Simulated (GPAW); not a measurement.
**A Ru chain with one N atom in line: relaxation, then transmission at several levels**

Aim: the conductance of a Ru chain with one N atom in line after relaxation, and whether geometry, basis or functional moves it most.

Main program and level: GPAW 26.7.0; GPAW LCAO, PAW setups; relaxation of the junction within the symmetry of its start, lead ends held, in the first sound run; inputs show where later runs differ.

### 1. The starting structure

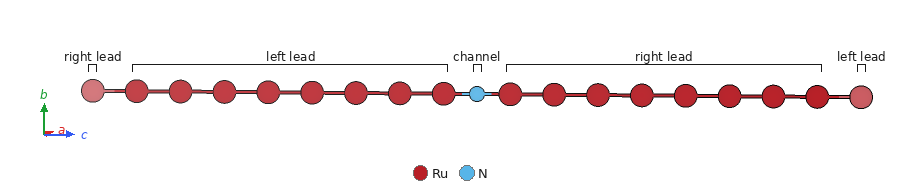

The starting structure, seen from the side, with the c axis across the page (ruthenium red, nitrogen blue). Some periodic images of atoms are drawn too.

The cell holds 17 atoms: 16 Ru and 1 N. Its edges and angles: a = 9.000 Å, b = 9.000 Å, c = 37.169 Å, α = 90.0°, β = 90.0°, γ = 90.0°. Regions: left lead, 8 atoms (8 Ru); channel, 1 atom (1 N); right lead, 8 atoms (8 Ru). Vacuum lies along a and b. The structure is stacked along c, and the current runs across the ab planes.

### 2. Relaxation

Transmission follows bond lengths closely, so the atoms between the held lead ends are relaxed first, within whatever symmetry the start has.

run.py

```python
import json
from ase import Atoms
from ase.constraints import FixAtoms
from ase.optimize import BFGS
from gpaw import GPAW, FermiDirac

device = Atoms(
    ['Ru', 'Ru', 'Ru', 'Ru', 'Ru', 'Ru', 'Ru', 'Ru', 'N', 'Ru', 'Ru', 'Ru', 'Ru', 'Ru', 'Ru', 'Ru', 'Ru'],
    positions=[
        [4.50000, 4.50000, 1.12500],
        [4.50000, 4.50000, 3.37500],
        [4.50000, 4.50000, 5.62500],
        [4.50000, 4.50000, 7.87500],
        [4.50000, 4.50000, 10.12500],
        [4.50000, 4.50000, 12.37500],
        [4.50000, 4.50000, 14.62500],
        [4.50000, 4.50000, 16.87500],
        [4.50000, 4.50000, 18.58440],
        [4.50000, 4.50000, 20.29380],
        [4.50000, 4.50000, 22.54380],
        [4.50000, 4.50000, 24.79380],
        [4.50000, 4.50000, 27.04380],
        [4.50000, 4.50000, 29.29380],
        [4.50000, 4.50000, 31.54380],
        [4.50000, 4.50000, 33.79380],
        [4.50000, 4.50000, 36.04380]],
    cell=[[9.0, 0.0, 0.0], [0.0, 9.0, 0.0], [0.0, 0.0, 37.1688]],
    pbc=True)

device.set_constraint(FixAtoms([0, 1, 2, 3, 4, 5, 6, 10, 11, 12, 13, 14, 15, 16]))
device.calc = GPAW(mode='lcao', basis='dzp', xc='PBE', h=0.18,
                   kpts={'size': (1, 1, 2), 'gamma': True},
                   symmetry={'tolerance': 1e-3, 'extra_ids': [1, 1, 1, 1, 1, 1, 1, 0, 0, 0, 1, 1, 1, 1, 1, 1, 1]},
                   occupations=FermiDirac(0.1), maxiter=250,
                   mixer=dict(beta=0.1, nmaxold=8, weight=100.0),
                   convergence=dict(density=0.0001), txt='relax.txt')
path = []
opt = BFGS(device, maxstep=0.15)
opt.attach(lambda: path.append((device.get_potential_energy(), device.positions.tolist(), device.get_forces().tolist())))
relaxed = bool(opt.run(fmax=0.05, steps=50))
json.dump(dict(relaxed=relaxed, path=path, positions=device.positions.tolist(), moments=device.get_magnetic_moments().tolist(),
               forces=device.get_forces(apply_constraint=False).tolist()), open('result.json', 'w'))
```

Started as:

```
$ OMP_NUM_THREADS=1 OPENBLAS_NUM_THREADS=1 python run.py
```

Output:

```text
Step          Energy          fmax
BFGS:    0      -81.339064        2.923284
BFGS:    1      -81.514303        1.268987
BFGS:    2      -81.558110        0.062320
BFGS:    3      -81.558269        0.063435
BFGS:    4      -81.225129        3.621454
BFGS:    5      -81.558204        0.025879
```

Elapsed: 20 min, on 1 thread of Arm Neoverse V1, shared host; peak memory 2 GiB.

Relaxation path:

| step | energy less that of the first step (eV) | largest force (eV/Å) |
| --- | --- | --- |
| 1 | 0.0000 | 2.9233 |
| 2 | -0.1779 | 1.2690 |
| 3 | -0.2244 | 0.0623 |
| 4 | -0.2246 | 0.0634 |
| 5 | 0.0980 | 3.6215 |
| 6 | -0.2246 | 0.0259 |

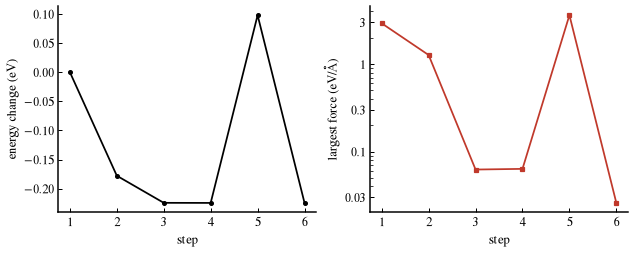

Energy and largest force along the relaxation.

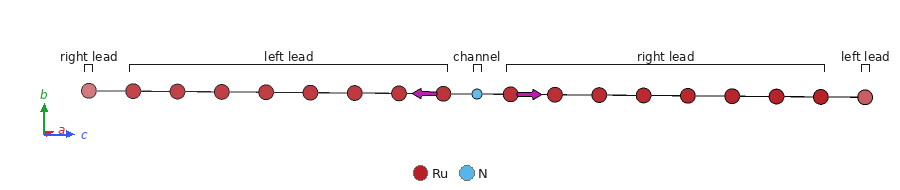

Displacements in the relaxation, exaggerated; the longest in the cell stands for 0.08 Å. Some periodic images of atoms are drawn too.

The atoms that moved most (Å):

| atom | dx | dy | dz | length |
| --- | --- | --- | --- | --- |
| Ru8 | 0.000 | 0.000 | -0.077 | 0.077 |
| Ru10 | 0.000 | 0.000 | 0.077 | 0.077 |

The relaxation lowered the energy of the cell by 0.225 eV (energies extrapolated to zero smearing; the optimiser's log prints free energies). The largest force left on a free atom is 0.026 eV/Å.

### 3. GPAW, dzp

Localised orbitals split the wire into layers that couple to their neighbours alone, which is what the Green's function method needs; double zeta with polarisation is the usual level for numbers.

This step: GPAW LCAO, PAW setups; Landauer transmission from Green's functions with principal layers (ASE), zero bias (GPAW 26.7.0).

run.py

```python
import json
import numpy as np
from ase import Atoms
from ase.transport.calculators import TransportCalculator
from gpaw import GPAW, FermiDirac
from gpaw.lcao.tools import get_lcao_hamiltonian
from scipy.linalg import eigh

# The junction with lead layers at both ends, along the third cell vector
device = Atoms(
    ['Ru', 'Ru', 'Ru', 'Ru', 'Ru', 'Ru', 'Ru', 'Ru', 'N', 'Ru', 'Ru', 'Ru', 'Ru', 'Ru', 'Ru', 'Ru', 'Ru'],
    positions=[
        [4.50000, 4.50000, 1.12500],
        [4.50000, 4.50000, 3.37500],
        [4.50000, 4.50000, 5.62500],
        [4.50000, 4.50000, 7.87500],
        [4.50000, 4.50000, 10.12500],
        [4.50000, 4.50000, 12.37500],
        [4.50000, 4.50000, 14.62500],
        [4.50000, 4.50000, 16.79793],
        [4.50000, 4.50000, 18.58440],
        [4.50000, 4.50000, 20.37087],
        [4.50000, 4.50000, 22.54380],
        [4.50000, 4.50000, 24.79380],
        [4.50000, 4.50000, 27.04380],
        [4.50000, 4.50000, 29.29380],
        [4.50000, 4.50000, 31.54380],
        [4.50000, 4.50000, 33.79380],
        [4.50000, 4.50000, 36.04380]],
    cell=[[9.0, 0.0, 0.0], [0.0, 9.0, 0.0], [0.0, 0.0, 37.1688]],
    pbc=True)

# One principal layer of the lead: the first 5 atoms of the device
lead = Atoms(
    ['Ru', 'Ru', 'Ru', 'Ru', 'Ru'],
    positions=[
        [4.50000, 4.50000, 1.12500],
        [4.50000, 4.50000, 3.37500],
        [4.50000, 4.50000, 5.62500],
        [4.50000, 4.50000, 7.87500],
        [4.50000, 4.50000, 10.12500]],
    cell=[[9.0, 0.0, 0.0], [0.0, 9.0, 0.0], [0.0, 0.0, 11.25]],
    pbc=True)

settings = dict(mode='lcao', basis='dzp', xc='PBE', h=0.18,
                occupations=FermiDirac(0.1), maxiter=250,
                mixer=dict(beta=0.1, nmaxold=8, weight=100.0),
                convergence=dict(density=0.0001))
energies = np.arange(-2, 2 + 1e-9, 0.025)
eta = 0.0001
n1, n2 = 1, 1
# k and -k transmit alike, so half of the mesh across the current serves
mesh = [(i, j) for i in range(n1) for j in range(n2) if (i, j) <= (-i % n1, -j % n2)]
weights = np.array([1 if (i, j) == (-i % n1, -j % n2) else 2 for i, j in mesh]) / (n1 * n2)


def ground_state(atoms, size, txt):
    atoms.calc = GPAW(kpts={'size': size, 'gamma': True}, symmetry={'tolerance': 1e-3}, txt=txt, **settings)
    atoms.get_potential_energy()
    return atoms.calc.get_fermi_level()


def blocks(atoms, fermi, points, nz, cells):
    """H - E_F S and S between cell 0 and the cells above it, at each point across the current."""
    kz = np.arange(nz) / nz
    calc = atoms.calc.fixed_density(kpts=[(*k, z) for k in points for z in kz], symmetry='off', txt=None)
    H, S = get_lcao_hamiltonian(calc)
    H = (H - fermi * S).reshape(len(H), len(points), nz, *S.shape[1:])
    S = S.reshape(H.shape[1:])
    phases = [np.exp(-2j * np.pi * kz * R) / nz for R in cells]
    return [(np.einsum('skzij,z->ksij', H, p), np.einsum('kzij,z->kij', S, p)) for p in phases]


def pair(a, b):
    return np.block([[a, b], [b.T.conj(), a]])


def count_channels(h, s, cells, nk=240):
    """Half the number of times that the lead's bands cross each energy, unfolded to its shortest repeat."""
    b = len(h) // cells
    bands = []
    for k in (np.arange(nk + 1) + 0.5) / nk:
        hk, sk = h[:b, :b].copy(), s[:b, :b].copy()
        for R in range(1, cells):
            phase, block = np.exp(2j * np.pi * k * R), slice(R * b, (R + 1) * b)
            hk += h[:b, block] * phase + (h[:b, block] * phase).T.conj()
            sk += s[:b, block] * phase + (s[:b, block] * phase).T.conj()
        w, u = eigh(sk)
        x = u[:, w > 1e-5] / w[w > 1e-5]**0.5  # drop near-dependent combinations
        bands.append(np.r_[eigh(x.T.conj() @ hk @ x, eigvals_only=True), [1e9] * (w <= 1e-5).sum()])
    below = np.array(bands)[:, :, None] < energies
    return (below[1:] != below[:-1]).sum((0, 1)) / 2


fermi_lead = ground_state(lead, (1, 1, 10), 'lead.txt')
fermi_device = ground_state(device, (1, 1, 2), 'device.txt')
T, channels, eigen, tail, misfit, shifts = [], [], [], 0.0, 0.0, []
for first in range(0, len(mesh), 384):
    points = [(i / n1, j / n2) for i, j in mesh[first:first + 384]]
    (H0k, S0k), (H1k, S1k), (H2k, _) = blocks(lead, fermi_lead, points, 5, range(3))
    [(Hk, Sk)] = blocks(device, fermi_device, points, 2, [0])
    tail = max(tail, abs(H2k).max())
    for H0, S0, H1, S1, H, S in zip(H0k, S0k, H1k, S1k, Hk, Sk):
        n = len(S0)
        # Shift the lead onto the potential of the device's first layer
        shift = ((H[:, 0, 0] - H0[:, 0, 0]) / S0[0, 0]).real.mean()
        shifts.append(shift)
        misfit = max(misfit, abs(H[:, :n, :n] - H0 - shift * S0).max())
        Tk, Ck, Ek = [], [], []
        for s in range(len(H)):
            t = s % len(H0)  # a lead without moments serves both spins
            h1, s1 = pair(H0[t] + shift * S0, H1[t] + shift * S1), pair(S0, S1)
            leads = dict(h1=h1, s1=s1, energies=energies, eta=eta, eta1=eta, eta2=eta)
            calc = TransportCalculator(h=H[s], s=S, eigenchannels=3, **leads)
            Tk.append(calc.get_transmission())
            Ek.append(np.sort(calc.eigenchannels_ne, axis=0)[::-1])
            Ck.append(count_channels(h1, s1, 10))
        T.append(Tk)
        channels.append(Ck)
        eigen.append(Ek)
T, channels = np.array(T), np.array(channels)
mean, open_channels = np.einsum('kse,k->se', T, weights), np.einsum('kse,k->se', channels, weights)

print(f'basis functions: device {len(S)}, principal layer {n}')
print(f'Fermi level: lead {fermi_lead:.4f} eV, device {fermi_device:.4f} eV; lead shifted by {np.mean(shifts):.4f} eV')
print(f'largest coupling past the next layer {tail:.2e} eV, largest misfit of the first layer {misfit:.3f} eV')
print('  E-E_F (eV)   ' + 'T (one spin)  channels')
for e, t, c in zip(energies, mean.T, open_channels.T):
    print(f'{e:10.3f}  ', *[f'{x:11.4e}' for x in t], *[f'{x:9.4f}' for x in c])

kT = 8.617333e-5 * 300
fine = np.linspace(energies[0], energies[-1], 4001)
both = np.exp(np.interp(fine, energies, np.log(np.maximum(mean.sum(0) * 2 / len(mean), 1e-30))))
fermi = lambda mu: 1 / (1 + np.exp(np.clip((fine - mu) / kT, -200, 200)))
slope = fermi(0) * (1 - fermi(0)) / kT
G = np.trapezoid(both * slope, fine) / 2
seebeck = -np.trapezoid(both * slope * fine, fine) / (2 * G * 300) * 1e6
print(f'conductance at 300 K: {G:.5g} G0 a cell; thermopower {seebeck:.4g} uV/K')
bias = [0.1, 0.2, 0.5, 1.0, 1.5, 2.0]
current = [38.74 * np.trapezoid(both * (fermi(V / 2) - fermi(-V / 2)), fine) for V in bias]
for V, I in zip(bias, current):
    print(f'current from the zero-bias T(E) at {V} V: {I:.5g} uA')
zero = abs(energies).argmin()
json.dump(dict(energies=energies.tolist(), T=mean.tolist(), channels=open_channels.tolist(), G=G, seebeck=seebeck,
               bias=bias, current=current, tail=tail, misfit=misfit, shift=np.mean(shifts), n_device=len(S), n_lead=n,
               fermi=[fermi_lead, fermi_device], energy=device.get_potential_energy(),
               moments=device.get_magnetic_moments().tolist(), mesh=mesh, weights=weights.tolist(),
               T_k=T[:, :, zero].tolist(), eigen=np.array(eigen[0]).tolist()), open('result.json', 'w'))
```

Output:

```text
basis functions: device 477, principal layer 145
Fermi level: lead -3.4327 eV, device -3.4537 eV; lead shifted by -0.0135 eV
largest coupling past the next layer 2.00e-05 eV, largest misfit of the first layer 0.040 eV
  E-E_F (eV)   T (one spin)  [channel counts left out]
    -2.000    2.6608e+00
    -1.975    2.6549e+00
    -1.950    2.6491e+00
    -1.925    2.6433e+00
    -1.900    2.6378e+00
    -1.875    2.6325e+00
    -1.850    2.6276e+00
    -1.825    2.6229e+00
    -1.800    2.6187e+00
    -1.775    2.6149e+00
    -1.750    2.6116e+00
    -1.725    2.6088e+00
    -1.700    2.6065e+00
    -1.675    2.6048e+00
    -1.650    2.6037e+00
    -1.625    2.6031e+00
[...]
1.825    2.7697e+00
     1.850    2.7181e+00
     1.875    2.6621e+00
     1.900    2.6001e+00
     1.925    2.5302e+00
     1.950    2.4494e+00
     1.975    2.3533e+00
     2.000    2.2359e+00
conductance at 300 K: 2.7669 G0 a cell; thermopower -0.5023 uV/K
current from the zero-bias T(E) at 0.1 V: 21.436 uA
current from the zero-bias T(E) at 0.2 V: 42.858 uA
current from the zero-bias T(E) at 0.5 V: 106.8 uA
current from the zero-bias T(E) at 1.0 V: 212.72 uA
current from the zero-bias T(E) at 1.5 V: 318.57 uA
current from the zero-bias T(E) at 2.0 V: 425.22 uA
```

Wall time 6.9 min (1 thread); peak memory 2.2 GiB.

This step gave:

```yaml
conductance: 2.767 G₀
largest_coupling_past_the_next_principal_layer: 2.00e-5 eV
largest_misfit_of_the_first_principal_layer: 0.03997 eV
shift_that_aligns_the_lead: -0.01352 eV
basis_functions_of_the_junction: 477
basis_functions_of_a_principal_layer: 145
transmission_at_the_fermi_level_one_spin: 2.767
```

One spin. Transmission, zone mean against energy, zero at the Fermi level:

| energy (eV) | transmission, zone mean |
| --- | --- |
| -2.0000 | 2.66 |
| -1.7500 | 2.61 |
| -1.5000 | 2.61 |
| -1.2500 | 2.68 |
| -1.0000 | 2.59 |
| -0.7500 | 2.58 |
| -0.5000 | 2.62 |
| -0.2500 | 2.69 |
| 0.0000 | 2.77 |
| 0.2500 | 2.79 |
| 0.5000 | 2.84 |
| 0.7500 | 2.89 |
| 1.0000 | 2.94 |
| 1.2500 | 3.00 |
| 1.4000 | 3.02 |
| 1.5000 | 3.01 |
| 1.7000 | 2.95 |
| 1.7500 | 2.90 |
| 2.0000 | 2.24 |

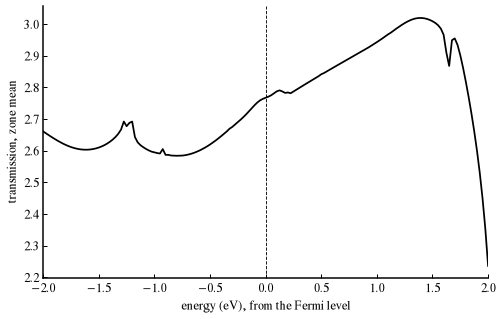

Transmission, zone mean against energy.

Not self-consistent under bias; the bias window is split evenly. Current through one cell, from the zero-bias transmission against bias:

| bias (V) | current through one cell, from the zero-bias transmission (μA) |
| --- | --- |
| 0.100 | 21.4 |
| 0.200 | 42.9 |
| 0.500 | 107 |
| 1.000 | 213 |
| 1.500 | 319 |
| 2.000 | 425 |

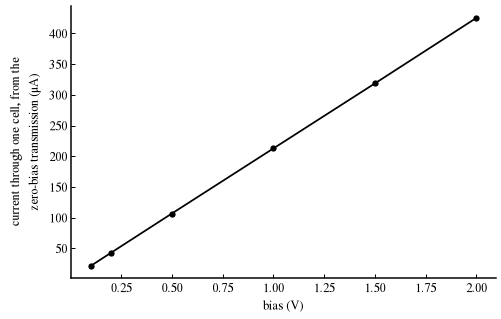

Current through one cell, from the zero-bias transmission against bias.

Transmission of the three most open eigenchannels against energy, zero at the Fermi level:

| energy (eV) | channel 1 | channel 2 | channel 3 |
| --- | --- | --- | --- |
| -2.000 | 0.940 | 0.940 | 0.782 |
| -1.500 | 0.889 | 0.889 | 0.832 |
| -1.000 | 0.892 | 0.892 | 0.792 |
| -0.500 | 0.907 | 0.907 | 0.776 |
| 0.000 | 0.939 | 0.939 | 0.830 |
| 0.500 | 0.959 | 0.959 | 0.901 |
| 1.000 | 0.981 | 0.981 | 0.953 |
| 1.500 | 0.997 | 0.997 | 0.995 |
| 2.000 | 0.751 | 0.751 | 0.733 |

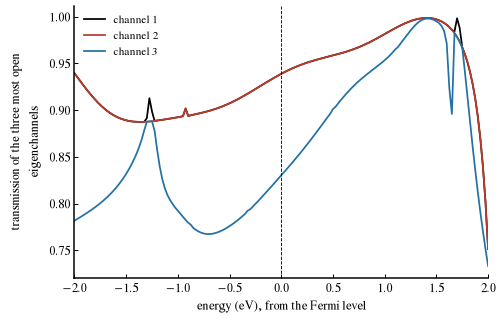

Transmission of the three most open eigenchannels, plotted against energy.

Couplings past the next layer reach 2.0e-5 eV, small enough to drop; the matrix elements of the cell's first layer differ from the bulk lead's by up to 0.040 eV. That layer keeps its own values in the calculation, and only beyond it is the lead taken as perfect. The Fermi levels of lead and junction count from different zeros of potential, one for each periodic cell; with both set to zero, the small remaining shift is what aligns them. By hand: G = 2.767 × 77.48 μS = 214 μS, a resistance of 4.66 kΩ; at 0.1 V a linear junction would pass 21.4 μA, and the integral over the bias window gives 21.4 μA.

### 4. Single-zeta polarised basis

One radial function a shell plus polarisation makes the matrices smaller; the question is what that costs.

Changes to run.py since step 3:

```diff
@@ -44,3 +44,3 @@
 
-settings = dict(mode='lcao', basis='dzp', xc='PBE', h=0.18,
+settings = dict(mode='lcao', basis='szp(dzp)', xc='PBE', h=0.18,
                 occupations=FermiDirac(0.1), maxiter=250,
```

Output:

```text
basis functions: device 265, principal layer 80
Fermi level: lead -3.4677 eV, device -3.5086 eV; lead shifted by -0.0135 eV
largest coupling past the next layer 2.01e-05 eV, largest misfit of the first layer 0.049 eV
  E-E_F (eV)   T (one spin)  [channel counts left out]
    -2.000    2.6650e+00
    -1.975    2.6595e+00
    -1.950    2.6542e+00
    -1.925    2.6490e+00
    -1.900    2.6440e+00
    -1.875    2.6393e+00
    -1.850    2.6350e+00
    -1.825    2.6310e+00
    -1.800    2.6275e+00
    -1.775    2.6244e+00
    -1.750    2.6217e+00
    -1.725    2.6196e+00
    -1.700    2.6179e+00
    -1.675    2.6168e+00
    -1.650    2.6162e+00
    -1.625    2.6160e+00
[...]
1.825    2.5301e+00
     1.850    2.4418e+00
     1.875    2.3425e+00
     1.900    2.2289e+00
     1.925    2.0963e+00
     1.950    1.9380e+00
     1.975    1.7441e+00
     2.000    1.5004e+00
conductance at 300 K: 2.8309 G0 a cell; thermopower -0.4701 uV/K
current from the zero-bias T(E) at 0.1 V: 21.932 uA
current from the zero-bias T(E) at 0.2 V: 43.85 uA
current from the zero-bias T(E) at 0.5 V: 109.27 uA
current from the zero-bias T(E) at 1.0 V: 217.68 uA
current from the zero-bias T(E) at 1.5 V: 326.02 uA
current from the zero-bias T(E) at 2.0 V: 435.05 uA
```

Run time: 4.4 min. Hardware: 1 thread; peak memory 2.1 GiB.

This step gave:

```
conductance                                    : 2.831 G₀
largest coupling past the next principal layer : 2.01e-5 eV
largest misfit of the first principal layer    : 0.04940 eV
shift that aligns the lead                     : -0.01348 eV
basis functions of the junction                : 265
basis functions of a principal layer           : 80
transmission at the Fermi level (one spin)     : 2.831
```

One spin. Transmission, zone mean against energy, zero at the Fermi level:

| energy (eV) | transmission, zone mean |
| --- | --- |
| -2.000 | 2.67 |
| -1.800 | 2.63 |
| -1.600 | 2.62 |
| -1.400 | 2.64 |
| -1.200 | 2.78 |
| -1.000 | 2.67 |
| -0.800 | 2.66 |
| -0.600 | 2.68 |
| -0.400 | 2.72 |
| -0.200 | 2.77 |
| 0.000 | 2.83 |
| 0.200 | 2.85 |
| 0.400 | 2.88 |
| 0.600 | 2.91 |
| 0.800 | 2.95 |
| 1.000 | 2.98 |
| 1.200 | 3.01 |
| 1.250 | 3.01 |
| 1.400 | 2.98 |
| 1.600 | 2.73 |
| 1.675 | 2.85 |
| 1.800 | 2.61 |
| 2.000 | 1.50 |

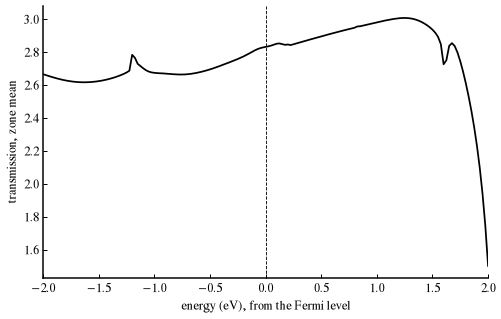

Transmission, zone mean, plotted against energy.

Not self-consistent under bias; the bias window is split evenly. Current through one cell, from the zero-bias transmission against bias:

| bias (V) | current through one cell, from the zero-bias transmission (μA) |
| --- | --- |
| 0.100 | 21.9 |
| 0.200 | 43.8 |
| 0.500 | 109 |
| 1.000 | 218 |
| 1.500 | 326 |
| 2.000 | 435 |

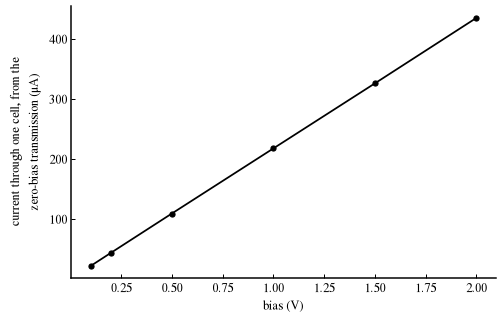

Current through one cell, from the zero-bias transmission against bias.

The transmission of the three most open eigenchannels by energy, zero at the Fermi level:

| energy (eV) | channel 1 | channel 2 | channel 3 |
| --- | --- | --- | --- |
| -2.000 | 0.951 | 0.951 | 0.764 |
| -1.800 | 0.926 | 0.926 | 0.775 |
| -1.600 | 0.912 | 0.912 | 0.792 |
| -1.400 | 0.909 | 0.909 | 0.820 |
| -1.200 | 0.910 | 0.910 | 0.877 |
| -1.000 | 0.913 | 0.913 | 0.833 |
| -0.800 | 0.917 | 0.917 | 0.811 |
| -0.600 | 0.925 | 0.925 | 0.806 |
| -0.400 | 0.937 | 0.937 | 0.813 |
| -0.200 | 0.950 | 0.950 | 0.829 |
| 0.000 | 0.962 | 0.962 | 0.855 |
| 0.200 | 0.970 | 0.970 | 0.882 |
| 0.400 | 0.976 | 0.976 | 0.910 |
| 0.600 | 0.982 | 0.982 | 0.935 |
| 0.800 | 0.989 | 0.989 | 0.955 |
| 1.000 | 0.996 | 0.996 | 0.972 |
| 1.200 | 0.999 | 0.999 | 0.993 |
| 1.400 | 0.992 | 0.989 | 0.989 |
| 1.600 | 0.956 | 0.956 | 0.811 |
| 1.800 | 0.902 | 0.854 | 0.854 |
| 2.000 | 0.697 | 0.402 | 0.402 |

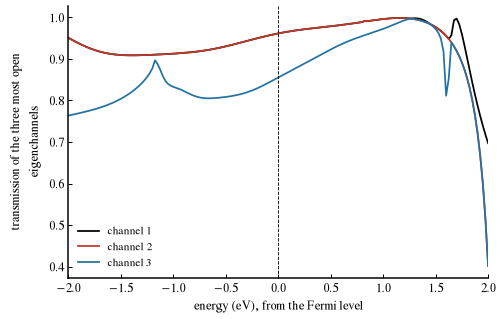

Transmission of the three most open eigenchannels, plotted against energy.

The conductance, 2.83 G₀, lies 2.3 % above that of the dzp run.

(Continued in part 2 of 2.)

[Logs are printed without paths, hosts, clocks, repeated set-up lines and the standing remarks that a program may print on its own settings, such as how far it seeks lower states.]

[Hosts, paths, dates, database ids (printed as entryN), source tags and the programs' standing remarks are cut or masked in the printed files.]
